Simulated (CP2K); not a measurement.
# C2HClF (SMILES [H]/[C]=C(\F)Cl) at PM3

What is the vertical electron affinity of C2HClF at PM3? 

The results are computed with CP2K 2026.2.

**1. Starting point**

C2HClF: 5 atoms, total charge 0, spin state doublet. SMILES: `[H]/[C]=C(\F)Cl`. Geometry: relaxed at GFN2-xTB.

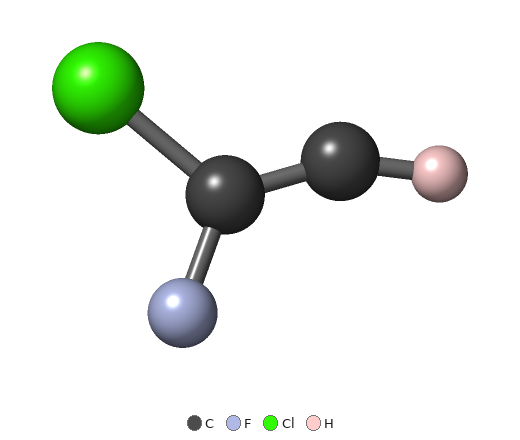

Viewed from a chosen angle; carbon dark grey, fluorine light blue, chlorine green, hydrogen pink.

**2. Energy and forces at PM3**

The input, molecule.xyz:

```xyz
5

C      0.751550     0.212510     0.500250
C     -0.283090    -0.090670    -0.190290
F     -1.269540     0.744780    -0.586760
Cl    -0.603770    -1.709150    -0.760330
H      1.404850     0.842530     1.037140
```

The input, cp2k_ase.py:

```python
import numpy as np
from ase.io import read
from ase.calculators.cp2k import CP2K

atoms = read("molecule.xyz")
atoms.set_cell([12.7, 12.6, 11.8])
atoms.center()
template = """
&FORCE_EVAL
  METHOD Quickstep
  &DFT
    CHARGE 0
    MULTIPLICITY 2
    UNRESTRICTED_KOHN_SHAM T
    &QS
      METHOD PM3
      EPS_DEFAULT 1.0E-10
      &SE
        &COULOMB
          CUTOFF [angstrom] 50
          RC_RANGE [angstrom] 0
        &END COULOMB
        &EXCHANGE
          CUTOFF [angstrom] 50
          RC_RANGE [angstrom] 0
        &END EXCHANGE
      &END SE
    &END QS
    &POISSON
      PERIODIC NONE
      POISSON_SOLVER ANALYTIC
    &END POISSON
    &SCF
      SCF_GUESS ATOMIC
      EPS_SCF 1.0E-06
      MAX_SCF 80
      &DIAGONALIZATION
        ALGORITHM STANDARD
      &END DIAGONALIZATION
      &MIXING
        METHOD DIRECT_P_MIXING
        ALPHA 0.4
      &END MIXING
    &END SCF
    &PRINT
      &MOMENTS
        PERIODIC F
        REFERENCE COM
        MAX_MOMENT 1
      &END MOMENTS
      &MO ON
        ENERGIES T
        OCCUPATION_NUMBERS T
        NDIGITS 6
        &EACH
          QS_SCF 0
        &END EACH
        ADD_LAST NUMERIC
      &END MO
      &HIRSHFELD OFF
      &END HIRSHFELD
    &END PRINT
  &END DFT
  &SUBSYS
  &END SUBSYS
&END FORCE_EVAL
"""
cp2k = CP2K(command="cp2k.psmp -s", label="gas", inp=template, basis_set=None, basis_set_file=None, potential_file=None, pseudo_potential=None, xc=None, cutoff=None, max_scf=None, charge=None, uks=False,
            force_eval_method=None, print_level="LOW", poisson_solver=None, stress_tensor=False)
atoms.calc = cp2k
print("E / eV:", round(atoms.get_potential_energy(), 6))
forces = atoms.get_forces()
print(np.array2string(forces, precision=5, suppress_small=True))
print("largest force / (eV/A): %.4f" % np.linalg.norm(forces, axis=1).max())
```

The run is started by

```bash
$ OMP_NUM_THREADS=1 python cp2k_ase.py
```

Output:

```text
E / eV: -1006.783313
[[ 1.76338  0.44551  1.15789]
 [-3.02441 -0.83532 -2.00804]
 [ 0.54444 -0.02334  0.32159]
 [ 0.34202  0.19708  0.25208]
 [ 0.37457  0.21606  0.27648]]
largest force / (eV/A): 3.7252
```

gas.out, shortened:

```text
CP2K| version string:                                       CP2K version 2026.2
[...]
 GLOBAL| Method name                                                        CP2K
[...]
 GLOBAL| Run type                                                   ENERGY_FORCE
[...]
 *** WARNING in qs_kind_types.F:2264 :: Information provided in the input ***
 *** file regarding BASIS for KIND <C> will be ignored!                   ***
 *** WARNING in qs_kind_types.F:2264 :: Information provided in the input ***
 *** file regarding BASIS for KIND <F> will be ignored!                   ***
 *** WARNING in qs_kind_types.F:2264 :: Information provided in the input ***
 *** file regarding BASIS for KIND <Cl> will be ignored!                  ***
 *** WARNING in qs_kind_types.F:2264 :: Information provided in the input ***
 *** file regarding BASIS for KIND <H> will be ignored!                   ***
[...]
                             - Atoms:                                          5
[...]
                             - Spherical basis functions:                     17
[...]
 Number of electrons:                                                         12
[...]
     1 P_Mix/Diag. 0.40E+00    0.0     0.40688056       -33.0612020320 -3.31E+01
[...]
    19 DIIS/Diag.  0.21E-06    0.0     0.00000031       -36.9986075775 -9.31E-11
  *** SCF run converged in    19 steps ***
  Core-core repulsion energy [eV]:                           1220.43510008837734
  Core Hamiltonian energy [eV]:                             -1616.43365232184101
  Two-electron integral energy [eV]:                        -1221.56952142983664
  Electronic energy [eV]:                                   -2227.21841303675956
  Total energy [eV]:                                        -1006.78331294838176
  Atomic reference energy [eV]:                              1007.40188389922798
  Heat of formation [kcal/mol]:                                14.26458612959192
[...]
 SE_DIPOLE| Moment [Debye]         -1.02461793      -0.10842256      -0.63772335
 SE_DIPOLE| Derivative [a.u.]       0.00000000       0.00000000       0.00000000
 ENERGY| Total FORCE_EVAL ( QS ) energy [hartree]            -36.998607577461321
[...]
```

Wall time 2 s (1 thread of AMD EPYC 7R43 (Zen 3), shared host); peak memory 0.18 GiB.

**3. The singlet anion**

molecule.xyz is that of step 2.

The input, run.py:

```python
import numpy as np
from ase.io import read
from ase.calculators.cp2k import CP2K

atoms = read("molecule.xyz")
atoms.set_cell([12.7, 12.6, 11.8])
atoms.center()
template = """
&FORCE_EVAL
  METHOD QUICKSTEP
  &DFT
    CHARGE -1
    MULTIPLICITY 1
    &QS
      METHOD PM3
      EPS_DEFAULT 1.0E-10
      &SE
        &COULOMB
          CUTOFF [angstrom] 50
          RC_RANGE [angstrom] 0
        &END COULOMB
        &EXCHANGE
          CUTOFF [angstrom] 50
          RC_RANGE [angstrom] 0
        &END EXCHANGE
      &END SE
    &END QS
    &POISSON
      PERIODIC NONE
      POISSON_SOLVER ANALYTIC
    &END POISSON
    &SCF
      SCF_GUESS ATOMIC
      EPS_SCF 1.0E-06
      MAX_SCF 100
      ADDED_MOS 4
      &DIAGONALIZATION
        ALGORITHM STANDARD
      &END DIAGONALIZATION
      &MIXING
        METHOD DIRECT_P_MIXING
        ALPHA 0.4
      &END MIXING
    &END SCF
    &PRINT
      &MOMENTS
        PERIODIC F
        REFERENCE COM
        MAX_MOMENT 1
      &END MOMENTS
      &MO ON
        ENERGIES T
        OCCUPATION_NUMBERS T
        NDIGITS 6
        &EACH
          QS_SCF 0
        &END EACH
        ADD_LAST NUMERIC
      &END MO
      &HIRSHFELD OFF
      &END HIRSHFELD
    &END PRINT
  &END DFT
  &SUBSYS
  &END SUBSYS
&END FORCE_EVAL
"""
cp2k = CP2K(command="cp2k.psmp -s", label="gas", inp=template, basis_set=None, basis_set_file=None, potential_file=None, pseudo_potential=None, xc=None, cutoff=None, max_scf=None, charge=None, uks=False,
            force_eval_method=None, print_level="LOW", poisson_solver=None, stress_tensor=False)
atoms.calc = cp2k
e = atoms.get_potential_energy()
f = atoms.get_forces()
print(f"energy = {e:.6f} eV")
print("forces (eV/angstrom):")
for s, v in zip(atoms.get_chemical_symbols(), f):
    print(f"{s:2s} {v[0]:10.5f} {v[1]:10.5f} {v[2]:10.5f}")
```

The run is started by

```bash
$ OMP_NUM_THREADS=1 python run.py
```

Output:

```text
energy = -1007.999165 eV
forces (eV/angstrom):
C    -1.07106   -0.81210   -0.83465
C     2.60118    1.86389    1.99289
F    -1.02454    0.20819   -0.56508
Cl   -0.46927   -1.35284   -0.59587
H    -0.03631    0.09285    0.00272
```

gas.out, shortened:

```text
CP2K| version string:                                       CP2K version 2026.2
[...]
 GLOBAL| Method name                                                        CP2K
[...]
 GLOBAL| Run type                                                   ENERGY_FORCE
[...]
 *** WARNING in qs_kind_types.F:2264 :: Information provided in the input ***
 *** file regarding BASIS for KIND <C> will be ignored!                   ***
 *** WARNING in qs_kind_types.F:2264 :: Information provided in the input ***
 *** file regarding BASIS for KIND <F> will be ignored!                   ***
 *** WARNING in qs_kind_types.F:2264 :: Information provided in the input ***
 *** file regarding BASIS for KIND <Cl> will be ignored!                  ***
 *** WARNING in qs_kind_types.F:2264 :: Information provided in the input ***
 *** file regarding BASIS for KIND <H> will be ignored!                   ***
[...]
                             - Atoms:                                          5
[...]
                             - Spherical basis functions:                     17
[...]
 Number of electrons:                                                         24
[...]
     1 P_Mix/Diag. 0.40E+00    0.0     0.63586081       -33.4158824276 -3.34E+01
[...]
    18 DIIS/Diag.  0.88E-07    0.0     0.00000012       -37.0432893060 -2.03E-12
  *** SCF run converged in    18 steps ***
  Core-core repulsion energy [eV]:                           1220.43510008837734
  Core Hamiltonian energy [eV]:                             -1665.00821501415589
  Two-electron integral energy [eV]:                        -1126.85209937602508
  Electronic energy [eV]:                                   -2228.43426470216855
  Total energy [eV]:                                        -1007.99916461379098
  Atomic reference energy [eV]:                              1007.40188389922798
  Heat of formation [kcal/mol]:                               -13.77362157853174
[...]
 SE_DIPOLE| Moment [Debye]          2.50668366       0.67224434       1.66033522
 SE_DIPOLE| Derivative [a.u.]       0.00000000       0.00000000       0.00000000
 ENERGY| Total FORCE_EVAL ( QS ) energy [hartree]            -37.043289305954445
[...]
```

Run time: 1.9 s. Hardware: 1 thread of AMD EPYC 7R43 (Zen 3), shared host; peak memory 0.18 GiB.

**4. What came out**

At PM3:

| quantity | value |
| --- | --- |
| doublet C2HClF: total energy | -36.99861 Eh |
| doublet C2HClF: dipole moment | 1.21 D |
| doublet C2HClF: HOMO energy (highest over α and β) | -10.24 eV |
| doublet C2HClF: heat of formation | 14.3 kcal/mol |
| singlet anion: total energy | -37.04329 Eh |
| singlet anion: HOMO energy | -1.85 eV |
| singlet anion: LUMO energy | 6.91 eV |
| singlet anion: HOMO–LUMO gap | 8.77 eV |
| singlet anion: heat of formation | -13.8 kcal/mol |
| vertical electron affinity (to the singlet anion) | 1.216 eV |

**Reading.** At fixed nuclei the extra electron is bound by 1.22 eV (117 kJ/mol). A minimal valence basis can't be trusted even for the sign of an electron affinity.
